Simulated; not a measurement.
## Electronic structure of C2H7FSi···H2···HF in real space

The calculation's input:

```
crystal:
  periodic: [false, false, false]
  atoms:
    - {symbol: Si, position_ang: [-0.444985, 0.306412, -1.127059]}
    - {symbol: H, position_ang: [0.676431, -0.969101, 2.896690]}
    - {symbol: C, position_ang: [-1.799189, -0.197735, 0.030330]}
    - {symbol: C, position_ang: [1.031529, -0.808895, -1.082265]}
    - {symbol: H, position_ang: [-0.950283, 0.499337, -2.509984]}
    - {symbol: H, position_ang: [1.095424, 1.946752, 0.708877]}
    - {symbol: F, position_ang: [0.063259, 1.787651, -0.658024]}
    - {symbol: H, position_ang: [0.940687, -0.301508, 2.687398]}
    - {symbol: F, position_ang: [1.620367, 1.798295, 1.464750]}
    - {symbol: H, position_ang: [-2.620479, 0.522061, 0.013468]}
    - {symbol: H, position_ang: [-2.200132, -1.173496, -0.258019]}
    - {symbol: H, position_ang: [-1.426758, -0.274010, 1.054777]}
    - {symbol: H, position_ang: [0.755729, -1.818545, -1.399055]}
    - {symbol: H, position_ang: [1.816693, -0.448575, -1.750662]}
    - {symbol: H, position_ang: [1.441907, -0.868543, -0.071222]}
basis:
  gaussian: {orbitals: def2-TZVPP}
hamiltonian: {xc: pbe0, dispersion: d4}
output: {orbitals: {seedname: orbitals}}
```

Run with:

```sh
dft run in.yaml --threads 8 --pin off --events-out ev --progress --plain --max-ram 19148MiB
```

The product side of a reaction path; geometry: PBE0-D4/def2-TZVP.

Computed with an electronic-structure code, RKS PBE0-D4/def2-TZVPP.

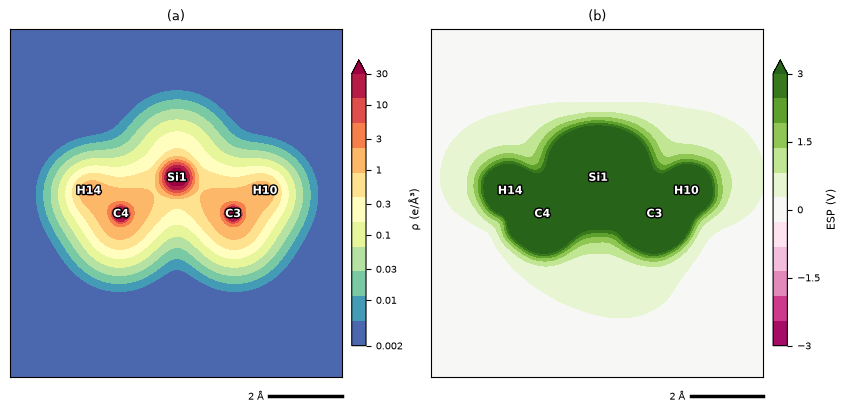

Figure 1. (a) total electron density; (b) molecular electrostatic potential on the plane of atoms Si1, C4 and H14.

**Describe what can be read from this map.**

- The section cuts through Si, C and H sites.
- C–Si (1.85 Å): ρ is about 1 e/Å³ halfway.
- C–H (1.09 Å): ρ is about 1.9 e/Å³ halfway.
- The potential has no marked negative region in this plane.

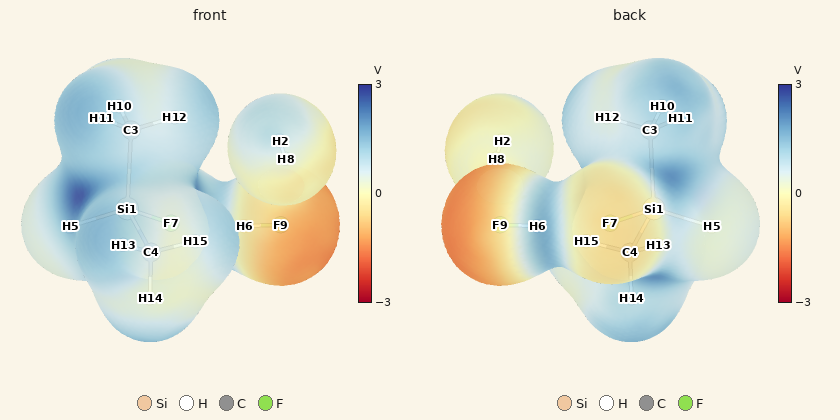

Figure 2. The molecular electrostatic potential painted on the density surface at 0.004 e/bohr³, seen from the front and from behind; the colour scale runs from red (negative) to blue (positive).

**Describe the electrostatic potential map.**

The most negative region (about −1.5 V) lies over F9, the most positive (about +2.4 V) over Si1.

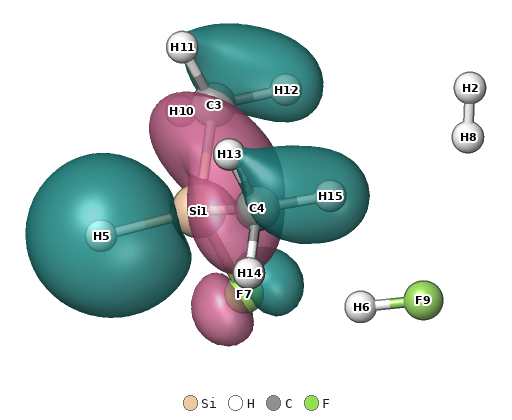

Figure 3. The HOMO−1 at ±0.1 Å⁻³ᐟ² (teal and pink are the two phases), seen at an oblique angle.

**What is the character of this orbital?**

It lies mainly on H5 (about 30 %), Si1 (about 30 %), C3 (about 15 %) and C4 (about 10 %). Its energy is −9.36 eV.

Timing: a run of the PBE0-D4/def2-TZVPP calculation behind this (15 atoms in its input) took 3.4 s on 8 threads of Arm Neoverse N1. The host was shared, and the program was a development build.
